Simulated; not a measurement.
# BHLYP/6-31G(d) (spherical functions) run of C6H4F2 (1,3-difluorobenzene)

What is the electronic atomisation energy of C6H4F2 (1,3-difluorobenzene) at BHLYP/6-31G* (spherical functions)? 

Program for the calculation: unnamed code.

33 further runs of the same task are left out: 33 set aside as unsound or not needed. Runs told in other sessions of the task aren't counted.

## 1. Starting point

The species is C6H4F2 (12 atoms), meant as a singlet with charge 0. SMILES: `Fc1cccc(F)c1`. The shape is that of a PBE0-D4/def2-TZVP optimisation.

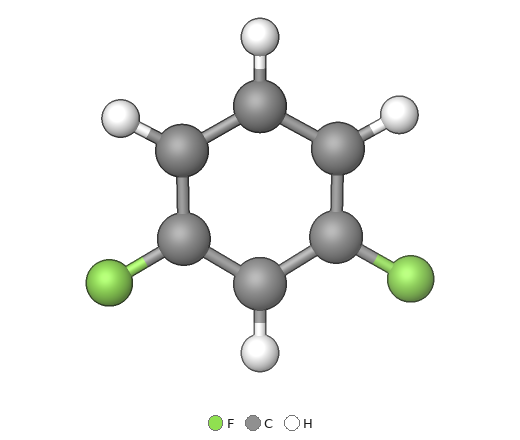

Viewed from a chosen angle; fluorine green, carbon grey, hydrogen white.

## 2. The energy at BHLYP/6-31G(d) (spherical functions)

Input file molecule.yaml:

```yaml
crystal:
  periodic: [false, false, false]
  atoms:
    - {symbol: F, position_ang: [0.619220, -1.614780, 2.055810]}
    - {symbol: C, position_ang: [0.322940, -0.807060, 1.033310]}
    - {symbol: C, position_ang: [1.302290, 0.029170, 0.533120]}
    - {symbol: C, position_ang: [0.976280, 0.860160, -0.528010]}
    - {symbol: C, position_ang: [-0.297180, 0.856390, -1.076710]}
    - {symbol: C, position_ang: [-1.238430, 0.000440, -0.538180]}
    - {symbol: F, position_ang: [-2.470910, -0.016650, -1.054340]}
    - {symbol: C, position_ang: [-0.958450, -0.844460, 0.518360]}
    - {symbol: H, position_ang: [2.291500, 0.021050, 0.971580]}
    - {symbol: H, position_ang: [1.729470, 1.523770, -0.935360]}
    - {symbol: H, position_ang: [-0.566230, 1.499010, -1.904650]}
    - {symbol: H, position_ang: [-1.710490, -1.507050, 0.925080]}
basis:
  gaussian:
    orbitals: 6-31G_st_-spherical.json
accuracy: high
hamiltonian:
  xc: {name: BHLYP}
output:
  orbitals: {seedname: orbitals}
```

The basis set 6-31G* is read from a file made from the Basis Set Exchange's data (not shown).

The run is started by

```console
$ dft run molecule.yaml --threads 1 --pin off --max-ram 3480MiB --events-out events.jsonl --progress --plain --runs-dir runs
```

Output:

```text
Warning: RAYON_NUM_THREADS=1 ignored (pool sized by the plan → 1); use --threads N
Functional definition: BHLYP
  name "BHLYP"
  parameter a = 0.5
  exchange = (1 - a)*b88_x + a*exact_x
  correlation = lyp_c
2915 factors; integrals over basis functions are off by at most 1.2e-8 eV
mean field evaluation 1: about -11710.2336 eV, gradient 4.0e1 eV
mean field evaluation 2: about -11711.8026 eV, gradient 3.0e1 eV
mean field evaluation 4: about -11713.7067 eV, gradient 2.4e0 eV
mean field evaluation 8: about -11714.4765 eV, gradient 7.1e-1 eV
mean field evaluation 16: about -11714.4775 eV, gradient 4.3e-4 eV
mean field -11714.47754147 eV, -430.4991092910 hartree, gradient 2.7e-8 eV, S^2 0.000000; 0 other end points of the search recorded, 0 dependent functions left out
reference -11714.47756472 eV, -430.4991101452 hartree; 29, 29 occupied and 91, 91 virtual orbitals, 2915 factors
Total energy: -11714.47756472 eV, -430.4991101452 hartree
```

Run time: 20 s. Hardware: 1 thread of Arm Neoverse V2, shared host; peak memory 0.53 GiB.

## 3. The C atom

Input file input.yaml:

```yaml
crystal:
  periodic: [false, false, false]
  atoms:
    - {symbol: C, position_ang: [0.000000, 0.000000, 0.000000]}
basis:
  gaussian:
    orbitals: 6-31G_st_-spherical.json
magnetization:
  spin_polarized: true
  initial_magnetization: 2
hamiltonian:
  xc: {name: BHLYP}
accuracy: high
```

The basis set 6-31G* is read from a file made from the Basis Set Exchange's data (not shown).

Run the same way, it converges to -37.83454 Eh (log not shown).

## 4. The F atom, same level

Input file in.yaml:

```yaml
basis:
  gaussian: {orbitals: 6-31G_st_-spherical.json}
crystal:
  periodic: [false, false, false]
  atoms:
    - {symbol: F, position_ang: [0.000000, 0.000000, 0.000000]}
magnetization: {spin_polarized: true, initial_magnetization: 1}
accuracy: high
hamiltonian: {xc: {name: BHLYP}}
```

The basis set 6-31G* is read from a file made from the Basis Set Exchange's data (not shown).

Run the same way, it converges to -99.69272 Eh (log not shown).

## 5. The H atom

Input file in.yaml:

```yaml
crystal:
  periodic: [false, false, false]
  atoms:
    - {symbol: H, position_ang: [0.000000, 0.000000, 0.000000]}
basis:
  gaussian:
    orbitals: "6-31G*"
total_charge: 0
magnetization:
  spin_polarized: true
  initial_magnetization: 1
hamiltonian:
  xc: {name: BHLYP}
accuracy: high
```

Run the same way, it converges to -0.49683 Eh (log not shown).

## 6. Summary of results

Level: BHLYP/6-31G* (spherical functions).

| quantity | value |
| --- | --- |
| molecule: total energy | -430.49911 Eh |
| molecule: HOMO energy | -7.99 eV |
| molecule: LUMO energy | 0.87 eV |
| molecule: HOMO–LUMO gap | 8.86 eV |
| C atom: total energy | -37.83454 Eh |
| C atom: ⟨S²⟩ | 2.003 |
| F atom: total energy | -99.69272 Eh |
| F atom: ⟨S²⟩ | 0.751 |
| H atom: total energy | -0.49683 Eh |
| H atom: ⟨S²⟩ | 0.750 |
| electronic atomisation energy | 57.664 eV |

Taking the molecule apart into free atoms costs 57.66 eV (5564 kJ/mol), before zero-point energy and without spin-orbit coupling.
